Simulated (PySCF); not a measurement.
# C2H3BN2Se: core binding energies at several levels of theory, part 4 of 4

PySCF 2.14.0. Atoms count from 0. The steps go on from the part before.

## Step 10: Core-electron binding energies: SCAN, non-relativistic

What the job is given:

```
{"job": {"kind": "xps", "x2c": false}, "charge": 0, "multiplicity": 1}
N     -1.589531     1.505571    -1.933742
C     -1.263668     0.489670    -1.477844
B     -0.814247    -0.882728    -0.847165
N      0.202664    -0.533189     0.262378
C      0.959332    -0.253662     1.086055
Se     2.165528     0.105677     2.406600
H     -1.730586    -1.466813    -0.294167
H     -0.218482    -1.591449    -1.640562
H      2.064319     1.556458     2.160493
```

Level: delta-SCF UKS SCAN, pcX-2 on the ionised atom, pcseg-1 elsewhere, non-relativistic.

Standard output:

```text
ground state, core basis on atom 0 (N), 143 functions
  cycle   1  E = -2613.53941812  |g| = 4.62e-01
  cycle   2  E = -2613.20470483  |g| = 1.21e+00
  cycle   3  E = -2613.60203575  |g| = 1.32e-01
  cycle   4  E = -2613.60569843  |g| = 6.06e-02
  cycle   5  E = -2613.60653202  |g| = 2.61e-02
  cycle   6  E = -2613.60663167  |g| = 1.62e-02
  cycle   7  E = -2613.60668990  |g| = 1.91e-03
  cycle   8  E = -2613.60669269  |g| = 6.36e-04
  cycle   9  E = -2613.60669303  |g| = 1.48e-04
  E(ground) = -2613.62042122 Eh
hole in N 1s of atom 0
  cycle   1  E = -2598.06590378  |g| = 1.84e+00
  cycle   2  E = -2595.04562256  |g| = 2.58e+00
  cycle   3  E = -2595.14696903  |g| = 1.81e+00
  cycle   4  E = -2598.64297211  |g| = 5.05e-01
  cycle   5  E = -2598.51171617  |g| = 7.25e-01
  cycle   6  E = -2598.76234026  |g| = 1.30e-01
  cycle   7  E = -2598.76661543  |g| = 9.56e-02
  cycle   8  E = -2598.77075456  |g| = 1.27e-02
  cycle   9  E = -2598.77093209  |g| = 7.01e-03
  cycle  10  E = -2598.77100954  |g| = 4.77e-03
  cycle  11  E = -2598.77103772  |g| = 1.73e-03
  cycle  12  E = -2598.77103897  |g| = 4.77e-04
  E(ion) = -2598.78560733 Eh   <S^2> = 0.8101   hole on atom = 1.000   binding energy = 403.676 eV
ground state, core basis on atom 1 (C), 143 functions
  cycle   1  E = -2613.59680071  |g| = 4.30e-02
  cycle   2  E = -2613.59612796  |g| = 5.90e-02
  cycle   3  E = -2613.59659719  |g| = 3.67e-02
  cycle   4  E = -2613.59688054  |g| = 9.94e-03
  cycle   5  E = -2613.59690313  |g| = 2.94e-03
  cycle   6  E = -2613.59690547  |g| = 3.80e-04
  E(ground) = -2613.61400500 Eh
hole in C 1s of atom 1
  cycle   1  E = -2602.37112366  |g| = 1.50e+00
  cycle   2  E = -2599.69765958  |g| = 2.25e+00
  cycle   3  E = -2600.25136191  |g| = 1.73e+00
  cycle   4  E = -2602.82386645  |g| = 4.68e-01
  cycle   5  E = -2602.80863044  |g| = 5.01e-01
  cycle   6  E = -2602.91545648  |g| = 6.26e-02
  cycle   7  E = -2602.91770863  |g| = 2.15e-02
  cycle   8  E = -2602.91795914  |g| = 1.94e-02
  cycle   9  E = -2602.91813604  |g| = 8.88e-03
  cycle  10  E = -2602.91822380  |g| = 3.95e-03
  cycle  11  E = -2602.91826720  |g| = 3.40e-03
  cycle  12  E = -2602.91829029  |g| = 2.02e-03
  cycle  13  E = -2602.91829888  |g| = 5.79e-04
  cycle  14  E = -2602.91829896  |g| = 3.47e-04
  E(ion) = -2602.93400768 Eh   <S^2> = 0.8249   hole on atom = 1.000   binding energy = 290.618 eV
ground state, core basis on atom 2 (B), 143 functions
  cycle   1  E = -2613.58534573  |g| = 4.85e-02
  cycle   2  E = -2613.58336502  |g| = 9.79e-02
  cycle   3  E = -2613.58545510  |g| = 3.05e-02
  cycle   4  E = -2613.58564531  |g| = 1.00e-02
  cycle   5  E = -2613.58565972  |g| = 6.19e-03
  cycle   6  E = -2613.58566988  |g| = 5.34e-04
  cycle   7  E = -2613.58567107  |g| = 1.81e-04
  E(ground) = -2613.60248422 Eh
hole in B 1s of atom 2
  cycle   1  E = -2605.99001847  |g| = 1.18e+00
  cycle   2  E = -2604.05212459  |g| = 2.08e+00
  cycle   3  E = -2605.89658645  |g| = 1.01e+00
  cycle   4  E = -2606.32091640  |g| = 4.29e-01
  cycle   5  E = -2606.39531558  |g| = 1.08e-01
  cycle   6  E = -2606.39975423  |g| = 7.31e-02
  cycle   7  E = -2606.40266042  |g| = 2.18e-02
  cycle   8  E = -2606.40276265  |g| = 1.66e-02
  cycle   9  E = -2606.40289577  |g| = 3.35e-03
  cycle  10  E = -2606.40290539  |g| = 1.43e-03
  cycle  11  E = -2606.40290882  |g| = 9.00e-04
  cycle  12  E = -2606.40291096  |g| = 4.81e-04
  E(ion) = -2606.42138833 Eh   <S^2> = 0.7680   hole on atom = 1.000   binding energy = 195.408 eV
ground state, core basis on atom 3 (N), 143 functions
  cycle   1  E = -2613.60820375  |g| = 4.64e-02
  cycle   2  E = -2613.60799067  |g| = 3.36e-02
  cycle   3  E = -2613.60761759  |g| = 5.33e-02
  cycle   4  E = -2613.60825111  |g| = 8.31e-03
  cycle   5  E = -2613.60826706  |g| = 1.76e-03
  cycle   6  E = -2613.60827077  |g| = 7.83e-04
  cycle   7  E = -2613.60826969  |g| = 2.27e-04
  E(ground) = -2613.62157551 Eh
hole in N 1s of atom 3
  cycle   1  E = -2597.91966813  |g| = 1.86e+00
  cycle   2  E = -2592.93784767  |g| = 3.16e+00
  cycle   3  E = -2597.17390366  |g| = 1.58e+00
  cycle   4  E = -2598.47979882  |g| = 5.94e-01
  cycle   5  E = -2596.37131179  |g| = 1.48e+00
  cycle   6  E = -2598.58976517  |g| = 3.07e-01
  cycle   7  E = -2598.62544597  |g| = 1.28e-01
  cycle   8  E = -2598.64121064  |g| = 4.19e-02
  cycle   9  E = -2598.64209634  |g| = 2.58e-02
  cycle  10  E = -2598.64244020  |g| = 7.64e-03
  cycle  11  E = -2598.64252353  |g| = 4.59e-03
  cycle  12  E = -2598.64256838  |g| = 2.37e-03
  cycle  13  E = -2598.64258645  |g| = 8.86e-04
  cycle  14  E = -2598.64258969  |g| = 3.47e-04
  E(ion) = -2598.65645691 Eh   <S^2> = 0.8085   hole on atom = 1.000   binding energy = 407.222 eV
ground state, core basis on atom 4 (C), 143 functions
  cycle   1  E = -2613.60067572  |g| = 4.02e-02
  cycle   2  E = -2613.60067506  |g| = 1.44e-02
  cycle   3  E = -2613.60047543  |g| = 3.28e-02
  cycle   4  E = -2613.60071918  |g| = 4.81e-03
  cycle   5  E = -2613.60072023  |g| = 1.02e-03
  cycle   6  E = -2613.60072561  |g| = 6.50e-04
  cycle   7  E = -2613.60072405  |g| = 1.07e-04
  E(ground) = -2613.61695250 Eh
hole in C 1s of atom 4
  cycle   1  E = -2602.21554707  |g| = 1.51e+00
  cycle   2  E = -2591.28622941  |g| = 3.39e+00
  cycle   3  E = -2594.52776139  |g| = 2.56e+00
  cycle   4  E = -2602.53519280  |g| = 6.99e-01
  cycle   5  E = -2601.14638437  |g| = 1.73e+00
  cycle   6  E = -2602.77966474  |g| = 2.08e-01
  cycle   7  E = -2602.78731469  |g| = 1.69e-01
  cycle   8  E = -2602.80082157  |g| = 8.69e-02
  cycle   9  E = -2602.80380174  |g| = 2.91e-02
  cycle  10  E = -2602.80420168  |g| = 6.52e-03
  cycle  11  E = -2602.80424400  |g| = 3.14e-03
  cycle  12  E = -2602.80426146  |g| = 2.57e-03
  cycle  13  E = -2602.80426838  |g| = 1.08e-03
  cycle  14  E = -2602.80427023  |g| = 4.61e-04
  E(ion) = -2602.82011940 Eh   <S^2> = 0.8272   hole on atom = 1.000   binding energy = 293.797 eV
```

Run time: 31 s. Hardware: 1 thread of Arm Neoverse V1, shared host; peak memory 0.46 GiB.

The holes in one table. −ε is the ground-state orbital energy:

```
     hole  stands for                       environment  ΔSCF (eV)  −ε (eV)   ⟨S²⟩
N1s on N0          N0                  nitrile nitrogen     403.68    384.7  0.810
C1s on C1          C1                    nitrile carbon     290.62    273.1  0.825
B1s on B2          B2         boron bonded to C, N, 2 H     195.41    179.8  0.768
N1s on N3          N3  donor nitrogen of a Lewis adduct     407.22    388.8  0.808
C1s on C4          C4             nitrilium-type carbon     293.80    277.5  0.827
```

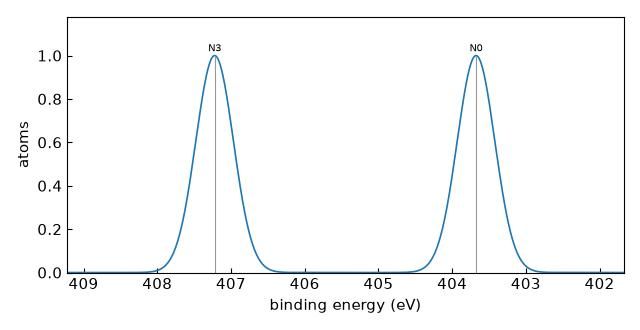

The N1s photoelectron lines, weighted by the number of atoms. Lines are broadened to a width of 0.60 eV (Gaussian).

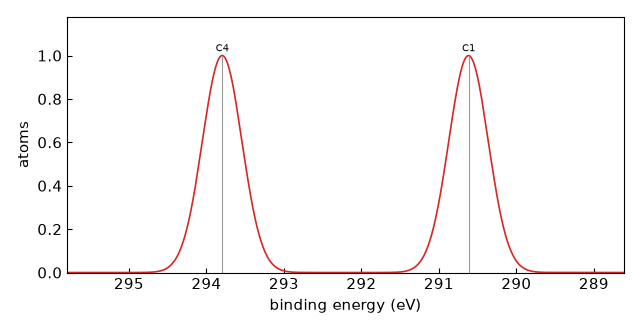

The C1s photoelectron lines, weighted by the number of atoms. Lines are broadened to a width of 0.60 eV (Gaussian).

## Step 11: Results

What follows sums up all 4 parts.

| quantity | value |
| --- | --- |
| point group | Cs |
| rotational constants (main isotopes) | 9.32, 0.69, 0.65 GHz |
| N1s binding energies, SCAN/pcX-2 | N3 407.42, N0 403.88 eV |
| C1s binding energies, SCAN/pcX-2 | C4 293.89, C1 290.71 eV |
| B1s binding energies, SCAN/pcX-2 | B2 195.45 eV |
| N1s binding energies, B3LYP/pcX-2 | N3 407.47, N0 403.95 eV |
| C1s binding energies, B3LYP/pcX-2 | C4 294.16, C1 290.87 eV |
| B1s binding energies, B3LYP/pcX-2 | B2 195.67 eV |
| N1s binding energies, PBE0/pcX-2 | N3 407.09, N0 403.43 eV |
| C1s binding energies, PBE0/pcX-2 | C4 293.71, C1 290.32 eV |
| B1s binding energies, PBE0/pcX-2 | B2 195.00 eV |
| N1s binding energies, PBE/pcX-2 | N3 406.39, N0 403.03 eV |
| C1s binding energies, PBE/pcX-2 | C4 292.83, C1 289.83 eV |
| B1s binding energies, PBE/pcX-2 | B2 194.61 eV |
| B1s binding energies, HF/pcX-2 | B2 195.41 eV |
| N1s binding energies, SCAN/pcX-1 | N3 407.49, N0 403.91 eV |
| C1s binding energies, SCAN/pcX-1 | C4 293.91, C1 290.72 eV |
| B1s binding energies, SCAN/pcX-1 | B2 195.43 eV |
| N1s binding energies, SCAN/def2-TZVP | N3 407.94, N0 404.45 eV |
| C1s binding energies, SCAN/def2-TZVP | C4 294.33, C1 291.13 eV |
| B1s binding energies, SCAN/def2-TZVP | B2 195.77 eV |
| N1s binding energies, SCAN/pcX-2, non-relativistic | N3 407.22, N0 403.68 eV |
| C1s binding energies, SCAN/pcX-2, non-relativistic | C4 293.80, C1 290.62 eV |
| B1s binding energies, SCAN/pcX-2, non-relativistic | B2 195.41 eV |

What this shows: Single values in the summary come from the first sound run of each kind (SCAN/pcX-2), which need not be the best level. The start of the PBE0/def2-SVP relaxation was shaken at random by about 0.01 Å, so part of the energy gained, and of the first lengths quoted, undoes that. At SCAN/pcX-2: The N1s levels kept as sound span 3.54 eV, from N0 (nitrile nitrogen) up to N3 (donor nitrogen of a Lewis adduct). At SCAN/pcX-2: The C1s levels kept as sound span 3.18 eV, from C1 (nitrile carbon) up to C4 (nitrilium-type carbon). At B3LYP/pcX-2: The N1s levels kept as sound span 3.52 eV, from N0 (nitrile nitrogen) up to N3 (donor nitrogen of a Lewis adduct). At B3LYP/pcX-2: The C1s levels kept as sound span 3.29 eV, from C1 (nitrile carbon) up to C4 (nitrilium-type carbon). At PBE0/pcX-2: N3 (donor nitrogen of a Lewis adduct) binds its N1s electron 3.66 eV more tightly than N0 (nitrile nitrogen). At PBE0/pcX-2: The C1s levels kept as sound span 3.39 eV, from C1 (nitrile carbon) up to C4 (nitrilium-type carbon). At SCAN/def2-TZVP: N3 (donor nitrogen of a Lewis adduct) binds its N1s electron 3.49 eV more tightly than N0 (nitrile nitrogen). At SCAN/pcX-2, non-relativistic: N3 (donor nitrogen of a Lewis adduct) binds its N1s electron 3.55 eV more tightly than N0 (nitrile nitrogen).
